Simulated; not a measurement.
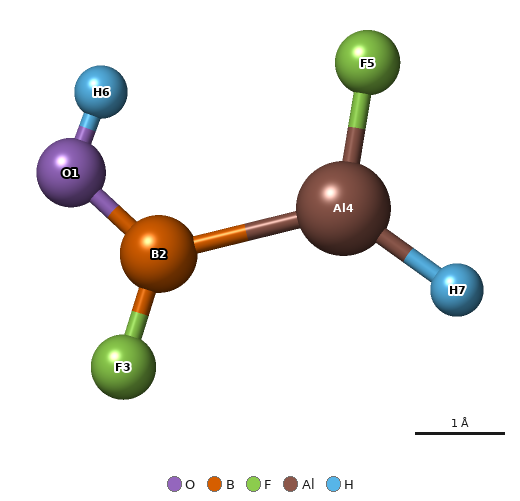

*The structure as given in the input (ball-and-stick view, seen on its broad side; atoms are numbered from 1 in the order of the input). Sticks mark near contacts.*

Bond lengths as drawn: Al–B 2.15 Å, Al–F 1.67 Å, Al–H 1.59 Å, B–F 1.34 Å, B–O 1.36 Å and H–O 0.97 Å.

Run report: AlBH2OF2, frequency calculation

The run: frequency calculation of AlBH2OF2, SMILES O[B](F)[AlH][F]. Method and program: B3LYP/6-31G*, RKS.

The geometry was optimised with B3LYP/6-31G*. Figures and captions count atoms from 1; the log counts them from 0 in places.

Log:
```
Functional definition: B3LYP
  name "B3LYP"
  parameter a0 = 0.2
  parameter ax = 0.72
  parameter ac = 0.81
  exchange = (1 - a0 - ax)*slater_x + ax*b88_x + a0*exact_x
  correlation = (1 - ac)*vwn_rpa_c + ac*lyp_c
809 factors; integrals over basis functions are off by at most 5.2e-4 eV
mean field evaluation 1: about -14784.9679 eV, gradient 6.0e1 eV
mean field evaluation 2: about -14770.5683 eV, gradient 1.1e2 eV
mean field evaluation 4: about -14790.8025 eV, gradient 5.4e0 eV
mean field evaluation 8: about -14790.8568 eV, gradient 9.8e-2 eV
mean field -14790.85679003 eV, -543.5539614307 hartree, gradient 7.0e-5 eV, S^2 0.000000; 0 other end points of the search recorded, 0 dependent functions left out
the calculation of the forces begins
reference -14790.85702982 eV, -543.5539702429 hartree; 23, 23 occupied and 60, 60 virtual orbitals, 809 factors
these checks for a lower state are left out or cut short: stability, starts, cluster_reference, orbital_swaps, neighbouring_geometries, increment
809 factors; integrals over basis functions are off by at most 5.2e-4 eV
mean field evaluation 16: about -14790.8567 eV, gradient 1.3e-1 eV
mean field -14790.85673869 eV, -543.5539595441 hartree, gradient 3.1e-6 eV, S^2 0.000000; 0 other end points of the search recorded, 0 dependent functions left out
[... from here on the field's lines of each further geometry are left out, up to the last ...]
the calculation of the forces begins
reference -14790.85699142 eV, -543.5539688316 hartree; 23, 23 occupied and 60, 60 virtual orbitals, 809 factors
these checks for a lower state are left out or cut short: stability, starts, cluster_reference, orbital_swaps, neighbouring_geometries, increment
809 factors; integrals over basis functions are off by at most 5.2e-4 eV
mean field -14790.85674912 eV, -543.5539599272 hartree, gradient 2.7e-6 eV, S^2 0.000000; 0 other end points of the search recorded, 0 dependent functions left out
the calculation of the forces begins
reference -14790.85698893 eV, -543.5539687401 hartree; 23, 23 occupied and 60, 60 virtual orbitals, 809 factors
Total energy: -14790.85702982 eV, -543.5539702429 hartree
Atom 0 at     0.475726    -0.180480     1.789537 Å, force    -0.000370     0.000433    -0.000330 eV/Å
Atom 1 at     0.507977    -0.668531     0.523599 Å, force     0.000358    -0.000304     0.001012 eV/Å
Atom 2 at     1.161941    -1.823004     0.367396 Å, force     0.000083    -0.000152    -0.000243 eV/Å
Atom 3 at    -0.416127     0.311873    -1.155520 Å, force    -0.000249     0.000053    -0.001191 eV/Å
Atom 4 at    -1.177118     1.735888    -0.736349 Å, force    -0.000108     0.000172    -0.000100 eV/Å
Atom 5 at    -0.008065     0.655626     1.852979 Å, force     0.000279    -0.000329     0.000297 eV/Å
Atom 6 at    -0.483135    -0.099473    -2.687241 Å, force     0.000008     0.000128     0.000555 eV/Å
Dipole moment:    -0.073527     0.126218     0.006910 e Å
Vibrations: 57.68 66.39 261.36 346.90 360.38 526.26 574.79 618.03 678.99 844.49 995.46 1256.82 1394.64 1947.00 3792.18 cm⁻¹, zero-point energy 0.850616 eV
```

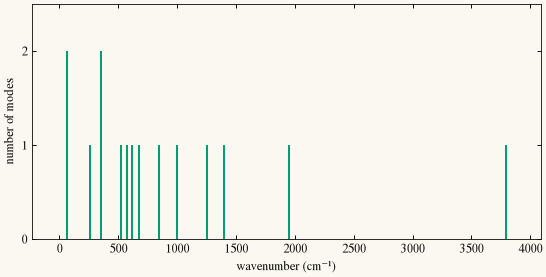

*Harmonic vibrational wavenumbers from the force constants; neighbouring modes closer than 17 cm⁻¹ are counted in one stick.*

15 modes from 58 to 3792 cm⁻¹, none imaginary.

This output came from the following input.

Input:
```yaml
crystal:
  periodic: [false, false, false]
  atoms:
    - {symbol: O, position_ang: [0.475726, -0.180480, 1.789537]}
    - {symbol: B, position_ang: [0.507977, -0.668531, 0.523599]}
    - {symbol: F, position_ang: [1.161941, -1.823004, 0.367396]}
    - {symbol: Al, position_ang: [-0.416127, 0.311873, -1.155520]}
    - {symbol: F, position_ang: [-1.177118, 1.735888, -0.736349]}
    - {symbol: H, position_ang: [-0.008065, 0.655626, 1.852979]}
    - {symbol: H, position_ang: [-0.483135, -0.099473, -2.687241]}
basis:
  gaussian: {orbitals: "6-31G*"}
phonons: {temperatures: {t_min: 298.15, t_max: 298.15, t_step: 1}}
hamiltonian: {xc: {name: B3LYP}}
```

Launched with:
```bash
dft run in.yaml --threads 1 --pin off --max-ram 3480MiB --events-out events.jsonl --progress --plain --runs-dir runs
```

Results in brief:

- outcome: converged
- total energy: −543.553970 hartree
- basis functions: 83
- largest force: 0.001 eV/Å
- zero-point energy: 0.031260 hartree
- dipole moment: 0.70 D
- wavenumbers, lowest and highest: 58 and 3792 cm⁻¹
- hardware: 1 thread of Intel Xeon (Granite Rapids), 16 GiB of memory available, shared host
- wall time: 50 s
- peak memory: 0.17 GiB
